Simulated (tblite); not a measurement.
**Run report: C₃H₇N₃Si₂, geometry relaxation**

The run: geometry relaxation of C₃H₇N₃Si₂. Method and program: GFN2-xTB geometry optimisation, gas phase (tblite 0.8.0).

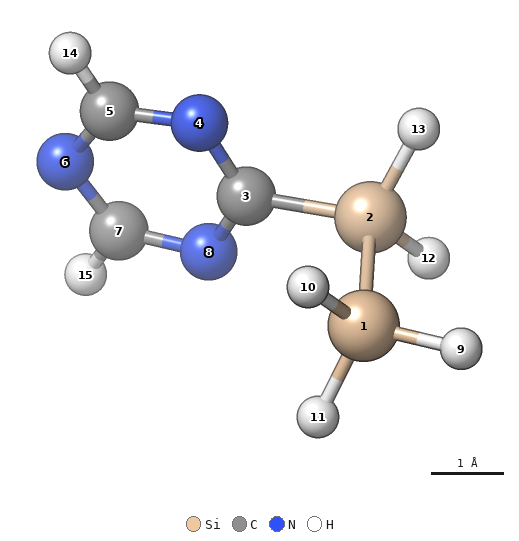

The input geometry (ball-and-stick view, seen at a tilt; atoms are numbered from 1 in the order of the input). Bond lengths as drawn: C–H 1.08 Å, C–N 1.33 to 1.35 Å, C–Si 1.83 Å, H–Si 1.48 to 1.50 Å and Si–Si 2.31 Å.

The input:
```
{"job": {"kind": "relax", "xc": "GFN2-xTB", "basis": "xTB"}, "charge": 0, "multiplicity": 1}
Si     2.609100    -0.285800     0.786400
Si     1.252600    -0.212000    -1.085600
C     -0.455300     0.029100    -0.459900
N     -0.902600     1.298300    -0.333500
C     -2.159700     1.399700     0.116700
N     -2.982000     0.394400     0.403500
C     -2.434600    -0.804500     0.226400
N     -1.189800    -1.052100    -0.192300
H      4.028700    -0.485900     0.396100
H      2.526500     0.984000     1.568900
H      2.228300    -1.405600     1.693500
H      1.392900    -1.488300    -1.853500
H      1.688800     0.888800    -1.974900
H     -2.544800     2.405200     0.229400
H     -3.062400    -1.657400     0.456800
```

The first line tells a small driver script what to run in tblite; the rest is the geometry in Å.

Launched with:
```bash
OMP_NUM_THREADS=1 python <driver script> task.json out
```

What the program printed:
```
step      E/eV     max force
  0    -603.63155    1.853
  1    -603.72858    0.619
  2    -603.74957    0.437
  3    -603.75957    0.242
  4    -603.76521    0.153
  5    -603.76802    0.128
  6    -603.77177    0.193
  7    -603.77665    0.259
  8    -603.78203    0.229
  9    -603.78544    0.125
 10    -603.78678    0.072
 11    -603.78730    0.053
 12    -603.78762    0.041
 13    -603.78779    0.032
 14    -603.78788    0.029
 15    -603.78796    0.027
 16    -603.78806    0.029
 17    -603.78813    0.023
 18    -603.78818    0.016
 19    -603.78821    0.015
 20    -603.78823    0.015
 21    -603.78825    0.013
 22    -603.78827    0.013
 23    -603.78828    0.010
```

Trajectory as extended XYZ (Å, eV, eV/Å), 15 of the 24 frames kept, from step=0 to step=23:
```
15
Properties=species:S:1:pos:R:3:forces:R:3 step=0 energy=-603.63155
Si    2.6091   -0.2858    0.7864    0.1960   0.0300   0.4350
Si    1.2526   -0.2120   -1.0856    1.6940  -0.4230  -0.6200
C    -0.4553    0.0291   -0.4599   -1.3160   0.6530  -0.1190
N    -0.9026    1.2983   -0.3335   -0.9900  -0.9390   0.5360
C    -2.1597    1.3997    0.1167    0.7290  -0.0540  -0.3530
N    -2.9820    0.3944    0.4035    0.8020  -0.0980  -0.2720
C    -2.4346   -0.8045    0.2264    0.4900   0.0020  -0.0410
N    -1.1898   -1.0521   -0.1923   -0.8640   0.6080   0.3730
H     4.0287   -0.4859    0.3961   -0.3670   0.0580   0.1480
H     2.5265    0.9840    1.5689    0.0770  -0.4320  -0.1850
H     2.2283   -1.4056    1.6935    0.1620   0.3460  -0.2010
H     1.3929   -1.4883   -1.8535   -0.2900   0.4270   0.2020
H     1.6888    0.8888   -1.9749   -0.3300  -0.1570   0.1140
H    -2.5448    2.4052    0.2294   -0.0430   0.0140   0.0430
H    -3.0624   -1.6574    0.4568    0.0490  -0.0360  -0.0600
15
Properties=species:S:1:pos:R:3:forces:R:3 step=2 energy=-603.74957
Si    2.6145   -0.2851    0.7980    0.0690  -0.0010   0.1150
Si    1.2908   -0.2220   -1.0964    0.2410  -0.0350   0.1620
C    -0.4767    0.0373   -0.4693    0.2060  -0.0910  -0.3750
N    -0.9185    1.2821   -0.3233    0.0510   0.1030   0.0040
C    -2.1552    1.4001    0.1127    0.0450   0.0620  -0.0260
N    -2.9626    0.3945    0.3965   -0.2280  -0.0080   0.0340
C    -2.4315   -0.8050    0.2293    0.0560   0.0270   0.0740
N    -1.2042   -1.0399   -0.1856   -0.0340  -0.1020  -0.0040
H     4.0185   -0.4843    0.4009   -0.1250   0.0270   0.1190
H     2.5289    0.9717    1.5640    0.0580  -0.1810  -0.0300
H     2.2332   -1.3957    1.6882    0.0930   0.1480  -0.0350
H     1.3841   -1.4777   -1.8492   -0.1970   0.0650  -0.0310
H     1.6793    0.8856   -1.9732   -0.1940   0.0070  -0.0520
H    -2.5449    2.4037    0.2305   -0.0320   0.0210   0.0430
H    -3.0601   -1.6573    0.4549   -0.0080  -0.0420   0.0020
15
Properties=species:S:1:pos:R:3:forces:R:3 step=3 energy=-603.75957
Si    2.6170   -0.2850    0.8027    0.0210  -0.0120   0.0080
Si    1.3022   -0.2245   -1.0945    0.0370   0.0480   0.1820
C    -0.4749    0.0357   -0.4796    0.0550  -0.0460  -0.1760
N    -0.9191    1.2822   -0.3217    0.1630  -0.0060  -0.0930
C    -2.1558    1.4016    0.1122    0.0560  -0.0690  -0.0090
N    -2.9634    0.3949    0.3957   -0.2380   0.0280   0.0320
C    -2.4313   -0.8047    0.2320    0.0230   0.0640   0.0480
N    -1.2064   -1.0401   -0.1848    0.1560  -0.0380  -0.1140
H     4.0139   -0.4834    0.4043   -0.0070   0.0100   0.0910
H     2.5305    0.9655    1.5625    0.0470  -0.0530   0.0450
H     2.2361   -1.3906    1.6864    0.0570   0.0450   0.0450
H     1.3782   -1.4744   -1.8491   -0.1630  -0.0150  -0.0710
H     1.6734    0.8852   -1.9740   -0.1590   0.0190  -0.0600
H    -2.5454    2.4035    0.2315   -0.0380   0.0630   0.0470
H    -3.0596   -1.6579    0.4545   -0.0100  -0.0390   0.0260
15
Properties=species:S:1:pos:R:3:forces:R:3 step=5 energy=-603.76802
Si    2.6199   -0.2855    0.8066    0.0000  -0.0080  -0.0170
Si    1.3129   -0.2246   -1.0868   -0.0990   0.0330  -0.0020
C    -0.4723    0.0330   -0.4942   -0.0260   0.0180   0.0220
N    -0.9150    1.2805   -0.3243   -0.0070  -0.0430  -0.0760
C    -2.1540    1.4003    0.1114    0.0380  -0.0210  -0.0180
N    -2.9700    0.3962    0.3951    0.0600  -0.0060  -0.0380
C    -2.4298   -0.8024    0.2356    0.0230   0.0090  -0.0380
N    -1.2040   -1.0400   -0.1888   -0.0040   0.0200  -0.0800
H     4.0111   -0.4823    0.4111    0.1090  -0.0080   0.0520
H     2.5341    0.9591    1.5640    0.0340   0.0540   0.1020
H     2.2408   -1.3854    1.6879    0.0200  -0.0490   0.1110
H     1.3659   -1.4718   -1.8520   -0.1210   0.0070  -0.0410
H     1.6612    0.8855   -1.9772   -0.1220   0.0060  -0.0350
H    -2.5465    2.4047    0.2343    0.0400  -0.0370   0.0240
H    -3.0586   -1.6593    0.4554    0.0550   0.0250   0.0330
15
Properties=species:S:1:pos:R:3:forces:R:3 step=7 energy=-603.77665
Si    2.6232   -0.2867    0.8097    0.0360   0.0100   0.0830
Si    1.3136   -0.2218   -1.0793   -0.0370  -0.0660  -0.2140
C    -0.4706    0.0309   -0.5080   -0.1180   0.0420   0.1140
N    -0.9120    1.2770   -0.3343   -0.0690   0.0440  -0.0140
C    -2.1484    1.3977    0.1084   -0.0780   0.0450  -0.0380
N    -2.9714    0.3971    0.3912    0.2560  -0.0270  -0.0280
C    -2.4250   -0.8001    0.2346   -0.0720  -0.0510  -0.0970
N    -1.2030   -1.0391   -0.2006   -0.0550  -0.0290  -0.0080
H     4.0190   -0.4820    0.4238    0.0740  -0.0070   0.0360
H     2.5413    0.9573    1.5759    0.0250   0.0100   0.0550
H     2.2480   -1.3844    1.7005    0.0190  -0.0190   0.0620
H     1.3404   -1.4682   -1.8590   -0.0720   0.0750   0.0280
H     1.6357    0.8865   -1.9842   -0.0770  -0.0040  -0.0020
H    -2.5432    2.4021    0.2396    0.0930  -0.0640  -0.0030
H    -3.0520   -1.6583    0.4599    0.0750   0.0390   0.0280
15
Properties=species:S:1:pos:R:3:forces:R:3 step=8 energy=-603.78203
Si    2.6264   -0.2874    0.8137    0.0430   0.0140   0.0960
Si    1.3122   -0.2208   -1.0783    0.0060  -0.0840  -0.2130
C    -0.4716    0.0303   -0.5155   -0.0950   0.0260   0.1120
N    -0.9112    1.2758   -0.3425   -0.0630   0.0910   0.0170
C    -2.1451    1.3967    0.1049   -0.0940   0.0510  -0.0510
N    -2.9677    0.3969    0.3880    0.2170  -0.0140   0.0160
C    -2.4224   -0.7995    0.2311   -0.0800  -0.0830  -0.1100
N    -1.2035   -1.0396   -0.2098   -0.0370  -0.0480   0.0200
H     4.0270   -0.4820    0.4342    0.0200  -0.0030   0.0320
H     2.5474    0.9566    1.5864    0.0180  -0.0280   0.0140
H     2.2538   -1.3844    1.7117    0.0220   0.0160   0.0140
H     1.3196   -1.4640   -1.8639   -0.0350   0.0640   0.0370
H     1.6148    0.8874   -1.9897   -0.0400   0.0050   0.0030
H    -2.5386    2.3989    0.2436    0.0790  -0.0120  -0.0130
H    -3.0454   -1.6568    0.4641    0.0370   0.0060   0.0250
15
Properties=species:S:1:pos:R:3:forces:R:3 step=10 energy=-603.78678
Si    2.6305   -0.2876    0.8197    0.0060   0.0030   0.0030
Si    1.3101   -0.2222   -1.0835    0.0170  -0.0110  -0.0120
C    -0.4747    0.0311   -0.5176    0.0250   0.0020   0.0410
N    -0.9119    1.2779   -0.3497   -0.0060   0.0320   0.0070
C    -2.1443    1.3976    0.0994   -0.0240   0.0120  -0.0260
N    -2.9591    0.3957    0.3871    0.0080  -0.0030   0.0520
C    -2.4220   -0.8019    0.2233   -0.0160  -0.0450  -0.0440
N    -1.2045   -1.0421   -0.2178    0.0180  -0.0090  -0.0010
H     4.0350   -0.4821    0.4450   -0.0240   0.0020   0.0300
H     2.5536    0.9550    1.5965    0.0090  -0.0360  -0.0080
H     2.2599   -1.3838    1.7224    0.0200   0.0330  -0.0160
H     1.2997   -1.4593   -1.8677   -0.0060  -0.0250  -0.0120
H     1.5948    0.8888   -1.9949   -0.0040   0.0230  -0.0100
H    -2.5320    2.3975    0.2467    0.0100   0.0700  -0.0140
H    -3.0394   -1.6565    0.4691   -0.0340  -0.0480   0.0110
15
Properties=species:S:1:pos:R:3:forces:R:3 step=12 energy=-603.78762
Si    2.6310   -0.2874    0.8202   -0.0140  -0.0010  -0.0380
Si    1.3105   -0.2230   -1.0854    0.0050   0.0140   0.0300
C    -0.4741    0.0320   -0.5145    0.0260  -0.0030   0.0150
N    -0.9125    1.2795   -0.3499   -0.0080  -0.0100  -0.0040
C    -2.1459    1.3988    0.0976    0.0080  -0.0120   0.0090
N    -2.9569    0.3947    0.3898   -0.0250   0.0070   0.0190
C    -2.4232   -0.8042    0.2201    0.0150  -0.0050   0.0130
N    -1.2040   -1.0429   -0.2183    0.0060   0.0170  -0.0140
H     4.0346   -0.4821    0.4474    0.0000  -0.0010   0.0220
H     2.5545    0.9532    1.5969    0.0050  -0.0080   0.0050
H     2.2613   -1.3822    1.7225    0.0100   0.0110  -0.0010
H     1.2981   -1.4603   -1.8685   -0.0070  -0.0280  -0.0170
H     1.5933    0.8902   -1.9957   -0.0040   0.0110  -0.0060
H    -2.5306    2.4008    0.2459   -0.0030   0.0240  -0.0190
H    -3.0406   -1.6590    0.4700   -0.0140  -0.0160  -0.0150
15
Properties=species:S:1:pos:R:3:forces:R:3 step=13 energy=-603.78779
Si    2.6309   -0.2874    0.8195   -0.0100   0.0000  -0.0300
Si    1.3110   -0.2229   -1.0852    0.0010   0.0060   0.0080
C    -0.4734    0.0321   -0.5135    0.0080   0.0060   0.0100
N    -0.9128    1.2796   -0.3502   -0.0030  -0.0160  -0.0030
C    -2.1462    1.3989    0.0974    0.0040  -0.0030   0.0170
N    -2.9568    0.3945    0.3908   -0.0120  -0.0070   0.0090
C    -2.4232   -0.8048    0.2196    0.0090   0.0160   0.0230
N    -1.2037   -1.0427   -0.2188   -0.0050   0.0090  -0.0080
H     4.0345   -0.4821    0.4486    0.0090  -0.0020   0.0170
H     2.5549    0.9524    1.5972    0.0030  -0.0020   0.0060
H     2.2620   -1.3814    1.7225    0.0060   0.0040   0.0020
H     1.2973   -1.4611   -1.8691   -0.0060  -0.0100  -0.0060
H     1.5926    0.8908   -1.9961   -0.0050   0.0030   0.0000
H    -2.5303    2.4021    0.2453    0.0010  -0.0050  -0.0220
H    -3.0411   -1.6599    0.4699    0.0000   0.0010  -0.0230
15
Properties=species:S:1:pos:R:3:forces:R:3 step=15 energy=-603.78796
Si    2.6306   -0.2874    0.8179    0.0050   0.0020   0.0020
Si    1.3114   -0.2228   -1.0850   -0.0070  -0.0080  -0.0250
C    -0.4725    0.0324   -0.5126   -0.0110  -0.0010   0.0010
N    -0.9132    1.2792   -0.3506   -0.0010   0.0030   0.0090
C    -2.1463    1.3987    0.0979   -0.0030  -0.0020   0.0080
N    -2.9570    0.3943    0.3922    0.0090   0.0020   0.0100
C    -2.4228   -0.8048    0.2202   -0.0020   0.0080   0.0110
N    -1.2038   -1.0423   -0.2198   -0.0070  -0.0020   0.0080
H     4.0351   -0.4822    0.4510    0.0100  -0.0020   0.0100
H     2.5557    0.9515    1.5981    0.0010  -0.0030  -0.0010
H     2.2632   -1.3804    1.7230    0.0030   0.0030  -0.0020
H     1.2955   -1.4619   -1.8699   -0.0030   0.0100   0.0080
H     1.5908    0.8914   -1.9965   -0.0030  -0.0030   0.0040
H    -2.5298    2.4029    0.2437   -0.0010  -0.0180  -0.0190
H    -3.0413   -1.6606    0.4687    0.0100   0.0110  -0.0230
15
Properties=species:S:1:pos:R:3:forces:R:3 step=16 energy=-603.78806
Si    2.6305   -0.2873    0.8169    0.0130   0.0020   0.0150
Si    1.3113   -0.2228   -1.0855   -0.0110  -0.0090  -0.0250
C    -0.4722    0.0325   -0.5120   -0.0130  -0.0040  -0.0060
N    -0.9135    1.2791   -0.3506    0.0040   0.0090   0.0130
C    -2.1464    1.3985    0.0984   -0.0020   0.0000   0.0000
N    -2.9571    0.3943    0.3934    0.0130   0.0050   0.0140
C    -2.4226   -0.8045    0.2209   -0.0060   0.0020   0.0000
N    -1.2040   -1.0420   -0.2202   -0.0020  -0.0060   0.0140
H     4.0357   -0.4824    0.4526    0.0080  -0.0010   0.0060
H     2.5561    0.9509    1.5985   -0.0010  -0.0030  -0.0040
H     2.2640   -1.3798    1.7231    0.0000   0.0020  -0.0050
H     1.2945   -1.4622   -1.8702   -0.0020   0.0120   0.0080
H     1.5899    0.8917   -1.9967   -0.0020  -0.0020   0.0020
H    -2.5296    2.4028    0.2422   -0.0060  -0.0130  -0.0140
H    -3.0411   -1.6607    0.4672    0.0060   0.0080  -0.0170
15
Properties=species:S:1:pos:R:3:forces:R:3 step=18 energy=-603.78818
Si    2.6308   -0.2871    0.8158    0.0120  -0.0010   0.0110
Si    1.3106   -0.2232   -1.0872   -0.0060   0.0010   0.0050
C    -0.4722    0.0325   -0.5109   -0.0030  -0.0030  -0.0080
N    -0.9137    1.2791   -0.3497    0.0100   0.0030   0.0070
C    -2.1465    1.3982    0.0993    0.0050   0.0050  -0.0040
N    -2.9567    0.3945    0.3960    0.0080   0.0020   0.0100
C    -2.4225   -0.8040    0.2219   -0.0030  -0.0030  -0.0070
N    -1.2043   -1.0419   -0.2199    0.0040  -0.0040   0.0090
H     4.0370   -0.4827    0.4551    0.0070   0.0000   0.0010
H     2.5566    0.9499    1.5987   -0.0020   0.0030  -0.0050
H     2.2649   -1.3789    1.7228   -0.0040  -0.0030  -0.0040
H     1.2934   -1.4624   -1.8703   -0.0030   0.0000  -0.0020
H     1.5890    0.8922   -1.9967   -0.0010   0.0010  -0.0040
H    -2.5298    2.4024    0.2391   -0.0150   0.0030  -0.0040
H    -3.0410   -1.6606    0.4641   -0.0080  -0.0040  -0.0030
15
Properties=species:S:1:pos:R:3:forces:R:3 step=20 energy=-603.78823
Si    2.6316   -0.2871    0.8159    0.0030  -0.0020  -0.0030
Si    1.3101   -0.2233   -1.0875    0.0070   0.0040   0.0130
C    -0.4725    0.0324   -0.5109    0.0040   0.0000   0.0050
N    -0.9132    1.2792   -0.3490    0.0010  -0.0020  -0.0040
C    -2.1462    1.3984    0.0995    0.0050   0.0030   0.0030
N    -2.9561    0.3946    0.3974    0.0020   0.0000  -0.0020
C    -2.4226   -0.8040    0.2220    0.0020  -0.0020   0.0020
N    -1.2042   -1.0420   -0.2192    0.0000   0.0000  -0.0040
H     4.0378   -0.4828    0.4559    0.0070   0.0000   0.0000
H     2.5565    0.9498    1.5983   -0.0020   0.0060  -0.0030
H     2.2649   -1.3788    1.7224   -0.0040  -0.0060  -0.0020
H     1.2931   -1.4625   -1.8704   -0.0030  -0.0020  -0.0030
H     1.5888    0.8924   -1.9968   -0.0020  -0.0010  -0.0020
H    -2.5309    2.4024    0.2377   -0.0100   0.0040  -0.0010
H    -3.0414   -1.6608    0.4628   -0.0090  -0.0030   0.0000
15
Properties=species:S:1:pos:R:3:forces:R:3 step=21 energy=-603.78825
Si    2.6320   -0.2872    0.8160    0.0010  -0.0010  -0.0040
Si    1.3101   -0.2232   -1.0873    0.0100   0.0010   0.0080
C    -0.4725    0.0323   -0.5108    0.0050   0.0010   0.0100
N    -0.9130    1.2793   -0.3489   -0.0030  -0.0010  -0.0050
C    -2.1460    1.3986    0.0996    0.0020   0.0010   0.0040
N    -2.9557    0.3947    0.3978    0.0010  -0.0010  -0.0050
C    -2.4226   -0.8041    0.2220    0.0020  -0.0010   0.0040
N    -1.2042   -1.0421   -0.2190   -0.0020   0.0010  -0.0070
H     4.0383   -0.4828    0.4562    0.0060   0.0000   0.0000
H     2.5564    0.9500    1.5982   -0.0010   0.0050  -0.0030
H     2.2648   -1.3790    1.7222   -0.0030  -0.0050  -0.0020
H     1.2928   -1.4625   -1.8705   -0.0030   0.0020  -0.0010
H     1.5886    0.8924   -1.9970   -0.0030  -0.0030   0.0000
H    -2.5315    2.4024    0.2372   -0.0050   0.0000  -0.0010
H    -3.0418   -1.6609    0.4623   -0.0060   0.0010   0.0000
15
Properties=species:S:1:pos:R:3:forces:R:3 step=23 energy=-603.78828
Si    2.6328   -0.2873    0.8160    0.0020   0.0000   0.0010
Si    1.3105   -0.2231   -1.0866    0.0050  -0.0030  -0.0020
C    -0.4722    0.0323   -0.5102    0.0030   0.0010   0.0090
N    -0.9127    1.2793   -0.3489   -0.0040   0.0010  -0.0010
C    -2.1457    1.3988    0.1000   -0.0050  -0.0030  -0.0010
N    -2.9551    0.3948    0.3983   -0.0020  -0.0010  -0.0020
C    -2.4226   -0.8042    0.2223    0.0000   0.0010   0.0000
N    -1.2043   -1.0422   -0.2192   -0.0010   0.0010  -0.0040
H     4.0395   -0.4829    0.4569    0.0020   0.0000   0.0010
H     2.5564    0.9504    1.5978    0.0000   0.0000  -0.0040
H     2.2646   -1.3793    1.7219   -0.0010  -0.0020  -0.0030
H     1.2920   -1.4623   -1.8708   -0.0010   0.0070   0.0040
H     1.5878    0.8924   -1.9972   -0.0020  -0.0040   0.0030
H    -2.5327    2.4025    0.2364    0.0040  -0.0050   0.0000
H    -3.0426   -1.6610    0.4616    0.0000   0.0070   0.0000
```

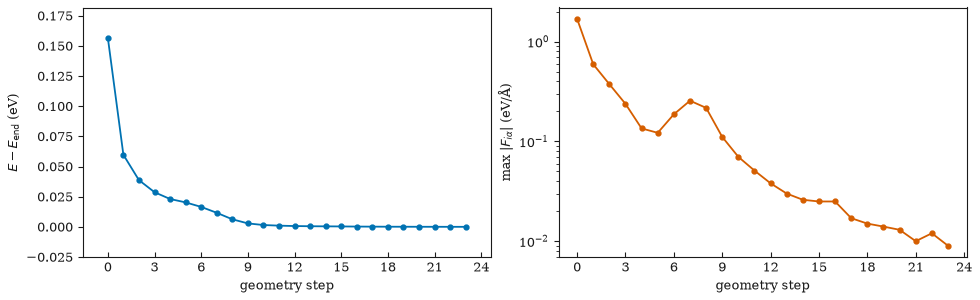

Progress of the relaxation, step by step (steps are counted from 0).

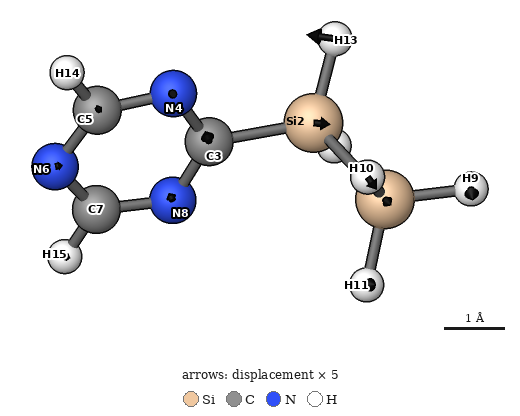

The starting structure with the displacements as black arrows, magnified 5 times (ball-and-stick view, seen at a tilt). The two geometries are laid on each other by the best rigid fit. After 23 geometry steps the energy has fallen by 0.157 eV. Largest force component: 1.7 eV/Å at the start, 0.009 eV/Å at the end. The largest moves after the best rigid fit, 0.11 Å, are those of H12 and H13. Largest moves by element: H 0.11 Å, Si 0.06 Å, C 0.05 Å, N 0.03 Å. Among the contacts that change: Si2–C3 1.835 → 1.891 Å, Si2–H12 1.496 → 1.467 Å, Si1–H10 1.494 → 1.466 Å, Si1–H9 1.486 → 1.465 Å. Among the angles that change: C3–Si2–H12 112.0° → 105.4°, Si1–Si2–H12 109.5° → 115.0°, Si1–Si2–H13 109.7° → 115.0°. (Atoms are counted from 1 in the order of the input.)

Key numbers:

```json
{"quantity": "outcome", "value": "converged"}
{"quantity": "total energy", "value": "−603.7883 eV"}
{"quantity": "hardware", "value": "1 CPU thread, shared host"}
{"quantity": "peak memory", "value": "0.18 GiB"}
```

Run time: the GFN2-xTB geometry optimisation behind this (15 atoms in its input) took 0.12 s (wall time) on one thread of AMD EPYC 9R45. The machine was shared with other jobs, which can slow a run.
